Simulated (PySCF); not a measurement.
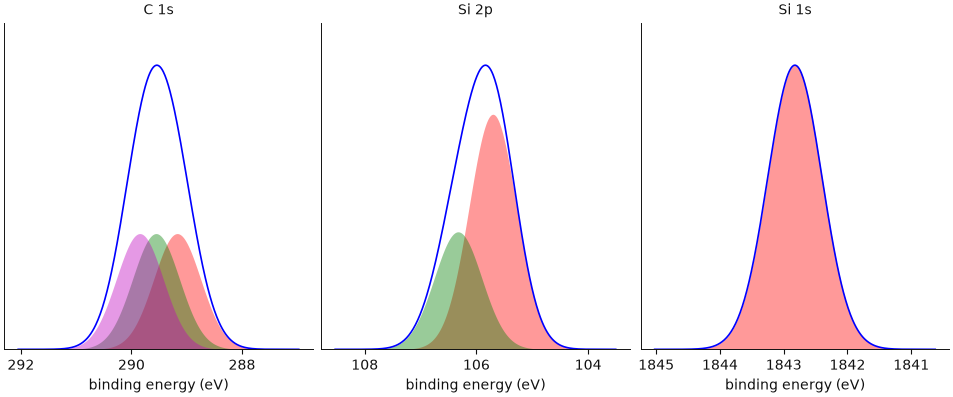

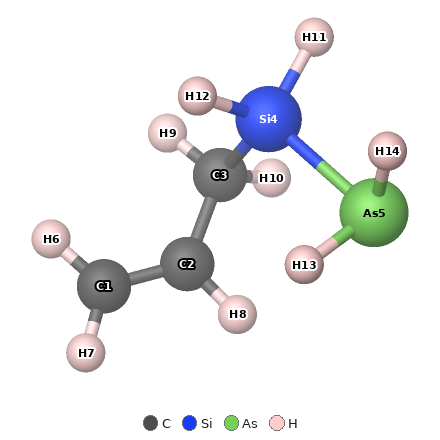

Simulated XPS of C₃H₉AsSi, SMILES C=CC[SiH2][AsH2]. Vertical core-electron binding energies by ΔSCF (PBE, pcX-2 on the ionised atom, pcseg-1 elsewhere, spin-free X2C; PySCF, at a PBE0-D3(BJ)/def2-SVP geometry (no frequency check)), gas phase, against the vacuum level. One atom of each kind was ionised; within a panel, areas follow the number of like atoms and 2j + 1 (2p levels are split by first-order spin-orbit coupling, an approximation), each panel is scaled alone, Gaussians of 1.0 eV full width. Only the regions named are shown. Lines closer than the width merge in the curve.

Q: Which atoms give which peak?

A:
| level | atoms | binding energy (eV) |
| --- | --- | --- |
| C 1s | C2 | 289.8 |
| C 1s | C3 | 289.6 |
| C 1s | C1 | 289.2 |
| Si 2p1/2 | Si4 | 106.3 |
| Si 2p3/2 | Si4 | 105.7 |
| Si 1s | Si4 | 1842.8 |

Q: How large is the chemical shift across the C 1s region?

A: 0.7 eV, from C1 at 289.2 eV to C2 at 289.8 eV.

Caveats: one conformer of a flexible molecule.

Time and hardware: the PySCF run behind this (14 atoms in its input) took 43 s on one thread of Arm Neoverse N1, with a peak memory of 0.62 GiB. The host was shared, so the time is rough.
